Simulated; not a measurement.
**Run report: WH5ClOF2, geometry relaxation (part 1 of 2)**

The run: geometry relaxation of WH5ClOF2. Method and program: RKS BLYP/def2-SVP.

The input holds or restrains some coordinates. It belongs to a series of runs on one base structure; here: pulled along the bonds that form and break, towards end B.

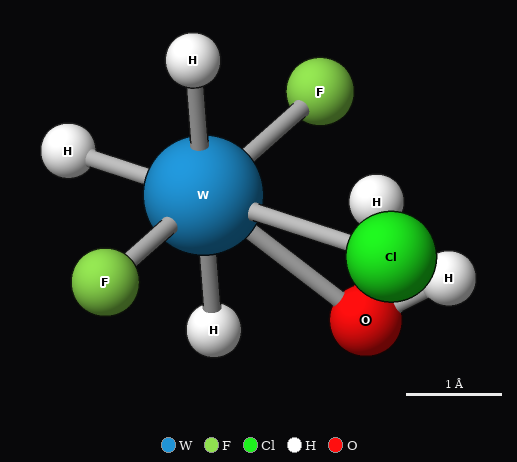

The structure as given in the input (ball-and-stick view, seen at a tilt). Sticks mark near contacts. Bond lengths as drawn: Cl–W 2.39 Å, F–W 1.85 to 2.20 Å, H–O 1.01 Å, H–W 1.72 Å and O–W 2.24 Å.

**Input file**
```yaml
crystal:
  periodic: [false, false, false]
  atoms:
    - { symbol: W, position_ang: [0.0, 0.0, 0.0] }
    - { symbol: F, position_ang: [0.0, 0.0, 2.2] }
    - { symbol: Cl, position_ang: [2.39, 0.0, 0.0] }
    - { symbol: H, position_ang: [0.0, 1.72, 0.0] }
    - { symbol: H, position_ang: [-1.72, 0.0, 0.0] }
    - { symbol: H, position_ang: [0.0, -1.72, 0.0] }
    - { symbol: F, position_ang: [0.0, 0.0, -1.85] }
    - { symbol: O, position_ang: [1.4721, 1.5335, 0.7063] }
    - { symbol: H, position_ang: [2.2027, 1.0805, 1.2365] }
    - { symbol: H, position_ang: [0.8771, 0.9137, 1.8599] }
basis:
  gaussian: { orbitals: def2-SVP }
hamiltonian:
  xc: blyp
relax:
  f_tol: 0.15
  max_steps: 25
  restrain:
    - { distance: [0, 7], at: 1.94, k: 30.0 }
    - { distance: [9, 1], at: 0.92, k: 30.0 }
    - { distance: [0, 1], at: 3.05, k: 30.0 }
    - { distance: [9, 7], at: 2.21, k: 30.0 }
```

Command:
```bash
dft run input.yaml --threads 2 --pin off --max-ram 3072MiB --backend cpu --events-out ev --progress --plain --runs-dir out
```

**What the program printed**
```
The last accepted step is kept in [file] (removed where the run ends without a failure and the disk answers)
Engine: dft, x86_64-unknown-linux-gnu
Functional definition: BLYP
  parameter beta = 0.0042
  parameter a = 0.04918
  parameter b = 0.132
  parameter c = 0.2533
  parameter d = 0.349
  exchange = b88_x(beta = beta)
  correlation = lyp_c(a = a, b = b, c = c, d = d)
1231 factors; their error is unknown
mean field evaluation 1: about -21881.5501 eV, gradient 7.5e1 eV
mean field evaluation 2: about -21632.4118 eV, gradient 2.9e2 eV
mean field evaluation 4: about -21859.8614 eV, gradient 1.1e2 eV
mean field evaluation 8: about -21892.7337 eV, gradient 1.2e1 eV
mean field evaluation 16: about -21893.1623 eV, gradient 1.1e-1 eV
mean field evaluation 32: about -21893.0924 eV, gradient 5.9e-5 eV
mean field evaluation 64: about -21891.4480 eV, gradient 5.7e0 eV
mean field -21893.09243627 eV, -804.5563073620 hartree, gradient 7.4e-6 eV, S^2 0.000000; 5 other end points of the search recorded, 0 dependent functions left out
the calculation of the forces begins
reference -21893.09284669 eV, -804.5563224445 hartree; 31, 31 occupied and 86, 86 virtual orbitals, 1231 factors
relax step   1: F+E_penalty+E_count = -21893.09243627 eV  Δ(F+E_penalty+E_count) = +0.000e0 eV  max|allowed force component| = 9.129e0 eV/Å  E_restraint = 23.41625029 eV  max|allowed force component, restraints' pulls added| = 2.406e1 eV/Å  Δτ_max = 0.0000 Å  (159 SCF iters, accepted)
  distance W 0 - O 7 = 2.2400 Å
  distance H 9 - F 1 = 1.3114 Å
  distance W 0 - F 1 = 2.2000 Å
  distance H 9 - O 7 = 1.4384 Å
these checks for a lower state are left out or cut short: starts, cluster_reference, orbital_swaps, neighbouring_geometries, increment
1231 factors; their error is unknown
mean field -21895.05146092 eV, -804.6283001900 hartree, gradient 5.9e-5 eV, S^2 0.000000; 0 other end points of the search recorded, 0 dependent functions left out
[... from here on the field's lines of each further geometry are left out, up to the last ...]
relax step   2: F+E_penalty+E_count = -21895.05146092 eV  Δ(F+E_penalty+E_count) = -1.959e0 eV  max|allowed force component| = 8.001e0 eV/Å  E_restraint = 10.01572965 eV  max|allowed force component, restraints' pulls added| = 1.528e1 eV/Å  Δτ_max = 0.1980 Å  (55 SCF iters, accepted)
relax step   3: F+E_penalty+E_count = -21896.79377765 eV  Δ(F+E_penalty+E_count) = -1.742e0 eV  max|allowed force component| = 5.899e0 eV/Å  E_restraint = 2.74160169 eV  max|allowed force component, restraints' pulls added| = 8.145e0 eV/Å  Δτ_max = 0.1948 Å  (47 SCF iters, accepted)
relax step   4: F+E_penalty+E_count = -21898.76919510 eV  Δ(F+E_penalty+E_count) = -1.975e0 eV  max|allowed force component| = 3.304e0 eV/Å  E_restraint = 0.30599350 eV  max|allowed force component, restraints' pulls added| = 2.900e0 eV/Å  Δτ_max = 0.1949 Å  (38 SCF iters, accepted)
relax step   5: F+E_penalty+E_count = -21900.46141688 eV  Δ(F+E_penalty+E_count) = -1.692e0 eV  max|allowed force component| = 2.191e0 eV/Å  E_restraint = 0.05506431 eV  max|allowed force component, restraints' pulls added| = 1.466e0 eV/Å  Δτ_max = 0.1948 Å  (38 SCF iters, accepted)
relax step   6: F+E_penalty+E_count = -21901.13874932 eV  Δ(F+E_penalty+E_count) = -6.773e-1 eV  max|allowed force component| = 2.698e0 eV/Å  E_restraint = 0.03423336 eV  max|allowed force component, restraints' pulls added| = 2.458e0 eV/Å  Δτ_max = 0.1941 Å  (38 SCF iters, accepted)
relax step   7: F+E_penalty+E_count = -21901.42291697 eV  Δ(F+E_penalty+E_count) = -2.842e-1 eV  max|allowed force component| = 4.092e-1 eV/Å  E_restraint = 0.00510764 eV  max|allowed force component, restraints' pulls added| = 2.856e-1 eV/Å  Δτ_max = 0.1992 Å  (38 SCF iters, accepted)
relax step   8: F+E_penalty+E_count = -21901.45692809 eV  Δ(F+E_penalty+E_count) = -3.401e-2 eV  max|allowed force component| = 7.701e-1 eV/Å  E_restraint = 0.00499192 eV  max|allowed force component, restraints' pulls added| = 8.979e-1 eV/Å  Δτ_max = 0.1999 Å  (40 SCF iters, accepted)
relax step   9: F+E_penalty+E_count = -21901.48793965 eV  Δ(F+E_penalty+E_count) = -3.101e-2 eV  max|allowed force component| = 4.130e-1 eV/Å  E_restraint = 0.00389501 eV  max|allowed force component, restraints' pulls added| = 3.463e-1 eV/Å  Δτ_max = 0.0664 Å  (34 SCF iters, accepted)
relax step  10: F+E_penalty+E_count = -21901.51298528 eV  Δ(F+E_penalty+E_count) = -2.505e-2 eV  max|allowed force component| = 3.334e-1 eV/Å  E_restraint = 0.00526586 eV  max|allowed force component, restraints' pulls added| = 2.623e-1 eV/Å  Δτ_max = 0.1321 Å  (39 SCF iters, accepted)
relax step  11: F+E_penalty+E_count = -21901.54310376 eV  Δ(F+E_penalty+E_count) = -3.012e-2 eV  max|allowed force component| = 5.043e-1 eV/Å  E_restraint = 0.00821230 eV  max|allowed force component, restraints' pulls added| = 4.728e-1 eV/Å  Δτ_max = 0.1973 Å  (39 SCF iters, accepted)
relax step  12: F+E_penalty+E_count = -21901.53888091 eV  Δ(F+E_penalty+E_count) = +4.223e-3 eV  max|allowed force component| = 1.020e0 eV/Å  E_restraint = 0.04594339 eV  max|allowed force component, restraints' pulls added| = 2.168e0 eV/Å  Δτ_max = 0.1958 Å  (40 SCF iters, rejected (line search))
relax step  13: F+E_penalty+E_count = -21901.56853878 eV  Δ(F+E_penalty+E_count) = -2.544e-2 eV  max|allowed force component| = 4.306e-1 eV/Å  E_restraint = 0.00817832 eV  max|allowed force component, restraints' pulls added| = 3.261e-1 eV/Å  Δτ_max = 0.0979 Å  (40 SCF iters, accepted)
relax step  14: F+E_penalty+E_count = -21901.58904153 eV  Δ(F+E_penalty+E_count) = -2.050e-2 eV  max|allowed force component| = 5.359e-1 eV/Å  E_restraint = 0.01011029 eV  max|allowed force component, restraints' pulls added| = 4.783e-1 eV/Å  Δτ_max = 0.0996 Å  (40 SCF iters, accepted)
relax step  15: F+E_penalty+E_count = -21901.59010565 eV  Δ(F+E_penalty+E_count) = -1.064e-3 eV  max|allowed force component| = 1.121e0 eV/Å  E_restraint = 0.02241201 eV  max|allowed force component, restraints' pulls added| = 1.169e0 eV/Å  Δτ_max = 0.1465 Å  (39 SCF iters, rejected (line search))
relax step  16: F+E_penalty+E_count = -21901.60453933 eV  Δ(F+E_penalty+E_count) = -1.550e-2 eV  max|allowed force component| = 4.115e-1 eV/Å  E_restraint = 0.01039213 eV  max|allowed force component, restraints' pulls added| = 2.489e-1 eV/Å  Δτ_max = 0.0731 Å  (40 SCF iters, accepted)
relax step  17: F+E_penalty+E_count = -21901.61672900 eV  Δ(F+E_penalty+E_count) = -1.219e-2 eV  max|allowed force component| = 4.141e-1 eV/Å  E_restraint = 0.01082057 eV  max|allowed force component, restraints' pulls added| = 2.196e-1 eV/Å  Δτ_max = 0.0750 Å  (32 SCF iters, accepted)
relax step  18: F+E_penalty+E_count = -21901.61811134 eV  Δ(F+E_penalty+E_count) = -1.382e-3 eV  max|allowed force component| = 6.616e-1 eV/Å  E_restraint = 0.01836560 eV  max|allowed force component, restraints' pulls added| = 8.301e-1 eV/Å  Δτ_max = 0.0932 Å  (33 SCF iters, rejected (line search))
the calculation of the forces begins
reference -21901.62178892 eV, -804.8697552902 hartree; 31, 31 occupied and 86, 86 virtual orbitals, 1231 factors
relax step  19: F+E_penalty+E_count = -21901.62137230 eV  Δ(F+E_penalty+E_count) = -4.643e-3 eV  max|allowed force component| = 4.897e-1 eV/Å  E_restraint = 0.01054936 eV  max|allowed force component, restraints' pulls added| = 1.444e-1 eV/Å  Δτ_max = 0.0466 Å  (32 SCF iters, accepted)
  distance W 0 - O 7 = 1.9183 Å
  distance H 9 - F 1 = 0.9345 Å
  distance W 0 - F 1 = 3.0517 Å
  distance H 9 - O 7 = 2.2057 Å
1231 factors; their error is unknown
mean field evaluation 224: about -21901.6885 eV, gradient 6.5e-2 eV
```

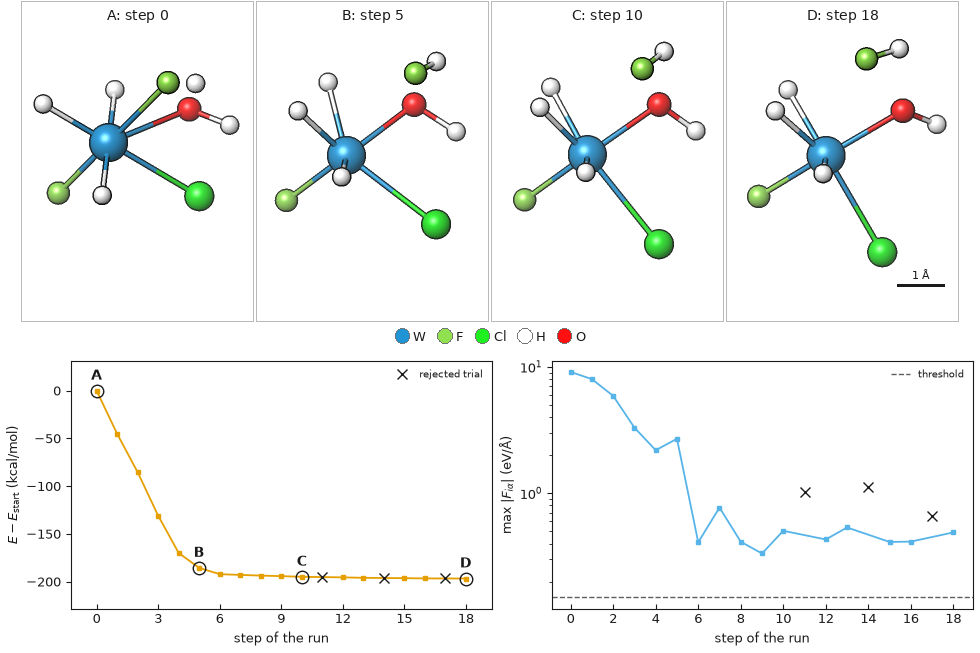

Frames of the restrained relaxation (ball-and-stick view, seen at a tilt) above the curves, on which the letters mark them (the first geometry is step 0 here and step 1 in the log).

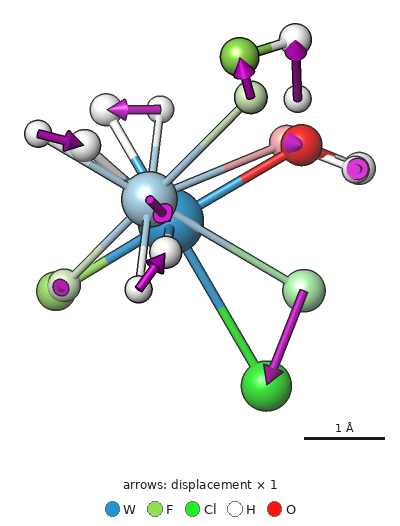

Start (faint) and end (solid) with the displacements as pink arrows, at true length (ball-and-stick view, seen at a tilt). The two geometries are laid on each other by the best rigid fit. Cl3 moves most after the best rigid fit: 1.29 Å. Largest moves by element: Cl 1.29 Å, H 1.16 Å, W 0.65 Å, F 0.60 Å, O 0.48 Å. Distances before and after: W1–F2 2.200 → 3.052 Å, F2–H10 1.311 → 0.934 Å, W1–O8 2.240 → 1.918 Å, W1–H6 1.720 → 1.687 Å. New bonds form: F2–H10 (1.31 → 0.93 Å). Bonds break: W1–F2 (2.20 → 3.05 Å). Among the angles that change: Cl3–W1–H4 90.0° → 150.0°, H4–W1–H6 180.0° → 120.2°, H4–W1–O8 46.8° → 87.0°. After 18 geometry steps the energy has fallen by 196.7 kcal/mol. The largest force component goes from 9.1 to 0.49 eV/Å. The line search rejected the trial steps at points 11, 14, 17 (counted from 0) and went back. (Atoms are counted from 1 in the order of the input.)

```
mean field -21901.62137230 eV, -804.8697399800 hartree, gradient 2.1e-5 eV, S^2 0.000000; 1 other end points of the search recorded, 0 dependent functions left out
the calculation of the forces begins
reference -21901.62178892 eV, -804.8697552902 hartree; 31, 31 occupied and 86, 86 virtual orbitals, 1231 factors
Total energy: -21901.62178892 eV, -804.8697552902 hartree
Atom 0 at     0.514954     0.205234    -0.299271 Å, force     0.383511     0.489727     0.332852 eV/Å
Atom 1 at    -0.419745     0.173254     2.605550 Å, force    -0.270994    -0.238485    -0.012357 eV/Å
Atom 2 at     2.608366    -0.763329    -1.041315 Å, force    -0.030401    -0.017414     0.008172 eV/Å
Atom 3 at    -0.623828     1.503687    -0.321663 Å, force     0.019071    -0.044772     0.003720 eV/Å
Atom 4 at    -1.118072     0.068874     0.182639 Å, force    -0.031053    -0.044182     0.002415 eV/Å
Atom 5 at     0.118229    -1.260246     0.435306 Å, force    -0.022913    -0.025807     0.016033 eV/Å
Atom 6 at    -0.003678     0.035555    -2.073719 Å, force     0.016043    -0.003191     0.021932 eV/Å
Atom 7 at     1.492694     1.219276     1.002825 Å, force    -0.344115    -0.395863    -0.347481 eV/Å
Atom 8 at     2.415814     1.528493     0.891224 Å, force    -0.052650     0.012247     0.008212 eV/Å
Atom 9 at     0.237166     0.816903     2.771126 Å, force     0.333502     0.267740    -0.033499 eV/Å
Dipole moment:     0.286469     0.548206     0.454226 e Å
```

**Trajectory as extended XYZ (Å, eV, eV/Å), 19 frames, from step=1 to step=19**
```
10
Properties=species:S:1:pos:R:3:forces:R:3 step=1 energy=-21893.09244
W     0.0000    0.0000    0.0000    4.5193  -0.1104  -1.4018
F     0.0000    0.0000    2.2000    1.4581   1.3555  -2.1406
Cl    2.3900    0.0000    0.0000    5.4058  -9.1286  -4.6030
H     0.0000    1.7200    0.0000   -3.4688   1.8907   0.4760
H    -1.7200    0.0000    0.0000   -0.2606   0.0361  -0.0676
H     0.0000   -1.7200    0.0000   -1.9212  -1.3132   0.9048
F     0.0000    0.0000   -1.8500   -0.2068   0.0484   0.3913
O     1.4721    1.5335    0.7063   -5.0653   5.8120   6.1242
H     2.2027    1.0805    1.2365    0.7529   1.0280   0.2102
H     0.8771    0.9137    1.8599   -1.2134   0.3815   0.1065
10
Properties=species:S:1:pos:R:3:forces:R:3 step=2 energy=-21895.05146
W     0.1003    0.0486   -0.1341    3.4065   0.3969   0.0545
F     0.0420    0.0412    2.3592    2.0452   2.0363  -2.1276
Cl    2.4472   -0.0803   -0.0411    4.1104  -8.0014  -2.8433
H    -0.0473    1.7491    0.0034   -2.8644   0.7314   0.9529
H    -1.7126    0.0010   -0.0026    0.8193  -0.1590   0.3807
H    -0.0256   -1.7314    0.0109   -1.1791   0.2805   1.2358
F    -0.0010    0.0016   -1.8918   -0.3098   0.1641  -2.5412
O     1.4548    1.5694    0.6332   -3.3251   4.0188   5.0247
H     2.1934    1.1011    1.2128   -0.7061   1.5966  -1.1512
H     0.7707    0.8274    2.0028   -1.9969  -1.0644   1.0147
10
Properties=species:S:1:pos:R:3:forces:R:3 step=3 energy=-21896.79378
W     0.1972    0.1131   -0.2585    1.8184  -0.0298   2.8896
F     0.0683    0.0821    2.4815    0.0460  -0.1795  -0.6972
Cl    2.4946   -0.1898   -0.0642    2.7788  -5.8990  -1.4546
H    -0.0863    1.7510    0.0247   -2.4482   0.1745   0.5861
H    -1.6880   -0.0042    0.0101    1.5693   0.0111   0.2951
H    -0.0341   -1.7069    0.0353   -0.5374   1.2936   0.8701
F    -0.0084    0.0059   -1.9596   -0.4908   0.0746  -4.8981
O     1.4306    1.6136    0.5579   -1.5021   2.0673   4.0855
H     2.1664    1.1322    1.1790   -1.2245   1.7816  -2.0185
H     0.6816    0.7307    2.1465   -0.0096   0.7056   0.3419
```

The BLYP/def2-SVP relaxation behind this (10 atoms in its input) needed 43 s (wall time) on 2 threads of Intel Xeon Platinum 8488C (Sapphire Rapids), with a peak memory of 0.19 GiB. The host was shared, so the time is rough. The program was a development build.
